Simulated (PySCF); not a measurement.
**NMR shielding calculation, with input and output: C$_{5}$H$_{13}$N**

C$_{5}$H$_{13}$N (n-ethylpropylamine), SMILES CCCNCC, computed with GIAO PBE0/pcSseg-1 NMR shielding, non-relativistic, gas phase (PySCF 2.14.0).

The geometry comes from this level: GFN2-xTB. It belongs to a series of runs on one base structure; here: PBE0/pcSseg-1; conv 1e-07. Figures and captions count atoms from 1; the log counts them from 0 in places.

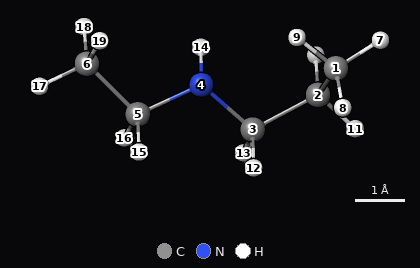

Fig. 1: The input geometry (ball-and-stick view, seen at a tilt; atoms are numbered from 1 in the order of the input). Bond lengths as drawn: C–C 1.52 to 1.53 Å, C–H 1.09 to 1.11 Å, C–N 1.45 Å and H–N 1.02 Å.

## Input file
```
{"job": {"kind": "nmr", "xc": "PBE0", "basis": "pcSseg-1", "pop": false, "scf": {"conv": 1e-07}}, "charge": 0, "multiplicity": 1}
C     -2.324677     0.995201    -0.440912
C     -1.999371    -0.480444    -0.250123
C     -0.567898    -0.797487    -0.675762
N      0.379126    -0.065940     0.141489
C      1.764137    -0.313596    -0.203623
C      2.684724     0.472487     0.719077
H     -3.316228     1.222962    -0.056790
H     -2.293647     1.255721    -1.496086
H     -1.592106     1.602405     0.082947
H     -2.125440    -0.748866     0.801733
H     -2.687999    -1.093314    -0.835444
H     -0.416722    -0.483399    -1.713774
H     -0.402505    -1.891497    -0.630979
H      0.228154    -0.297505     1.120289
H      1.908240     0.017407    -1.237285
H      2.022434    -1.388931    -0.160223
H      3.721519     0.338650     0.422373
H      2.572375     0.136056     1.747874
H      2.436081     1.529339     0.672920
```

The first line tells a small driver script what to run in PySCF; the rest is the geometry in Å.

Command:
```bash
OMP_NUM_THREADS=1 python <driver script> task.json out
```

## What the program printed
```
final grid: 136872 points
cycle   1  E = -252.7113906041  dE =  3.947e-01  |g| = 4.351e-01  |ddm| = 3.546e+00
cycle   2  E = -252.7000640933  dE =  1.133e-02  |g| = 4.994e-01  |ddm| = 8.918e-01
cycle   3  E = -252.7620883512  dE = -6.202e-02  |g| = 4.606e-02  |ddm| = 5.000e-01
cycle   4  E = -252.7623920037  dE = -3.037e-04  |g| = 2.527e-02  |ddm| = 5.451e-02
cycle   5  E = -252.7625241621  dE = -1.322e-04  |g| = 3.900e-03  |ddm| = 2.241e-02
cycle   6  E = -252.7625272551  dE = -3.093e-06  |g| = 8.153e-04  |ddm| = 3.472e-03
cycle   7  E = -252.7625274048  dE = -1.497e-07  |g| = 2.140e-04  |ddm| = 8.083e-04
cycle   8  E = -252.7625274157  dE = -1.095e-08  |g| = 4.114e-05  |ddm| = 2.118e-04
converged SCF energy = -252.7625274157

GIAO shielding tensors (ppm)
atom      isotropic    diamagn.    paramagn.     s11        s22        s33       span
  0 C      172.605     246.972     -74.367    158.045    172.896    186.874     28.830
  1 C      158.254     247.760     -89.506    151.868    154.028    168.867     16.999
  2 C      130.893     246.573    -115.681    110.918    127.736    154.024     43.107
  3 N      198.113     322.518    -124.405    147.081    209.087    238.172     91.091
  4 C      137.075     244.852    -107.776    116.169    127.280    167.777     51.607
  5 C      168.525     246.160     -77.636    154.312    164.199    187.063     32.751
  6 H       30.767      28.211       2.557     26.252     28.083     37.966     11.714
  7 H       31.031      29.785       1.246     27.179     28.561     37.353     10.174
  8 H       29.714      31.221      -1.507     23.917     30.842     34.382     10.465
  9 H       30.458      31.922      -1.464     26.406     29.271     35.698      9.292
 10 H       30.085      29.881       0.204     25.264     28.439     36.554     11.290
 11 H       29.317      32.578      -3.261     25.614     28.695     33.643      8.029
 12 H       28.597      31.618      -3.021     24.115     27.794     33.880      9.765
 13 H       32.507      37.062      -4.555     24.020     34.845     38.656     14.636
 14 H       29.130      31.269      -2.139     24.742     28.654     33.995      9.253
 15 H       28.780      30.522      -1.742     24.514     27.691     34.135      9.622
 16 H       30.482      27.246       3.236     26.243     27.591     37.612     11.369
 17 H       30.746      29.782       0.964     26.894     29.071     36.273      9.379
 18 H       30.234      29.716       0.517     26.300     28.703     35.697      9.398
```

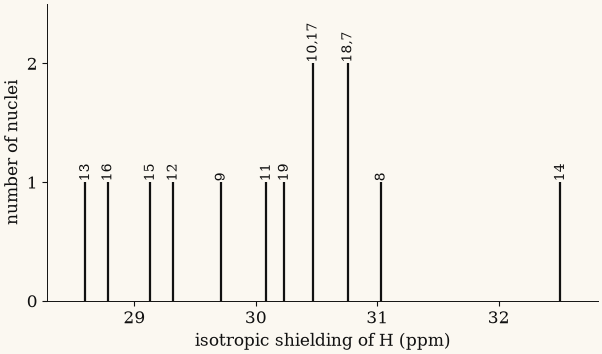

Fig. 2: Isotropic shieldings of the hydrogen nuclei in this fixed geometry, labelled by atom number; shielding grows to the right, so chemical shift grows to the left. The least shielded is H13 (28.6 ppm), the most shielded H14 (32.5 ppm).

## Summary

- outcome: converged
- total energy: −252.762527 hartree
- HOMO: −6.31 eV
- LUMO: 1.52 eV
- dipole moment: 0.95 D
- isotropic shielding, C: 130.9 to 172.6 ppm
- isotropic shielding, N: 198.1 ppm
- isotropic shielding, H: 28.6 to 32.5 ppm
- hardware: 1 CPU thread, shared host
- wall time: 28 s
- peak memory: 0.89 GiB

Settings chosen away from the usual ones: PBE0/pcSseg-1; conv 1e-07.

Hardware: one thread of Arm Neoverse N1. The machine was shared with other jobs.
